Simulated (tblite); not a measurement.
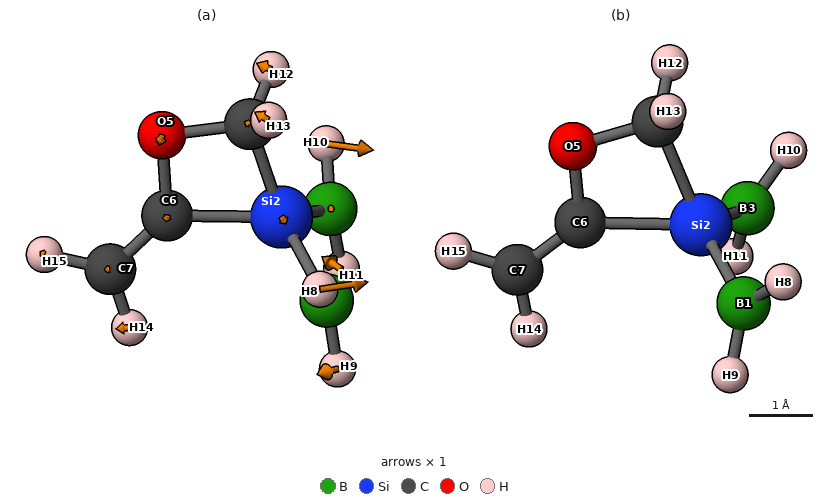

The structure of C$_{3}$H$_{8}$B$_{2}$OSi before (left) and after (right) a relaxation, at one scale. The orange arrows give the displacements, at their true length.

Style: ball-and-stick. Shown from a free direction.

Method: tblite, GFN2-xTB geometry optimisation, gas phase. 

**Summarise the run.**

The largest moves after the best rigid fit, 0.82 Å, are those of H atoms. By element the largest moves are H 0.82 Å, O 0.20 Å, Si 0.16 Å, C 0.12 Å, B 0.09 Å. Near-neighbour distances that change, for instance: C–Si 1.736 → 1.968 Å, C–Si 1.837 → 1.936 Å, C–O 1.439 → 1.370 Å, B–H 1.195 → 1.169 Å. Bond angles that change, for instance: C–O–C 95.4° → 103.4°, O–C–C 133.3° → 125.3°, B–Si–B 117.7° → 124.9°. Among other motions, torsion angles change about B–Si by about 40°, B–Si by about 40°. After 67 geometry steps the energy has fallen by 27.7 kcal/mol. Cost: 0.73 s on 1 thread of Arm Neoverse N1, with other jobs on the host.
